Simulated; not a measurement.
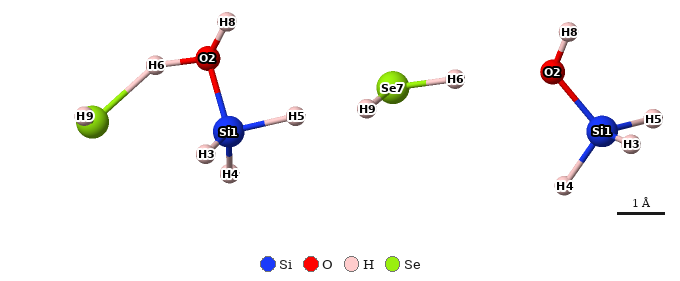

Two geometries of SiH6SeO (started from a transition state, displaced along its imaginary mode), drawn at one scale. One is the start of a relaxation, the other its converged end. The picture is a ball-and-stick view, seen face on.

Computed with an electronic-structure code, RKS PBE0-D4/def2-TZVP. Settings: force threshold 0.005 eV/Å; at most 200 steps.

**Which of the two is the end point?**

The right one is the relaxed one. The largest move after the best rigid fit is that of H3, 1.85 Å. By element the largest moves are H 1.85 Å, Se 1.27 Å, Si 0.73 Å, O 0.72 Å. Some distances before and after: Si1–Se7 2.955 → 4.731 Å, Si1–H6 2.167 → 3.392 Å, O2–H6 1.131 → 2.209 Å, O2–Se7 2.815 → 3.675 Å. Bonds break: O2–H6 (1.13 → 2.21 Å). Among the angles between lasting bonds that change: O2–Si1–H5 95.2° → 111.2°, H3–Si1–H4 120.1° → 110.3°, O2–Si1–H4 112.6° → 105.5°. Groups turn about Si1–O2 by about 25°. After 59 accepted moves (66 points after the start) the energy has fallen by 107.6 kJ/mol. The largest force component goes from 1.7 to 0.0019 eV/Å. The line search rejected the trial steps at points 11, 36, 37, 47, 56, 57, 60 of the run.

The PBE0-D4/def2-TZVP run behind this (9 atoms in its input) took 2.4 min of wall time on 4 threads of Arm Neoverse V1. Launch command: `dft run in.yaml --threads 4 --pin off --events-out ev --progress --plain --max-ram 9574MiB`. The host was shared, and the program was a development build.
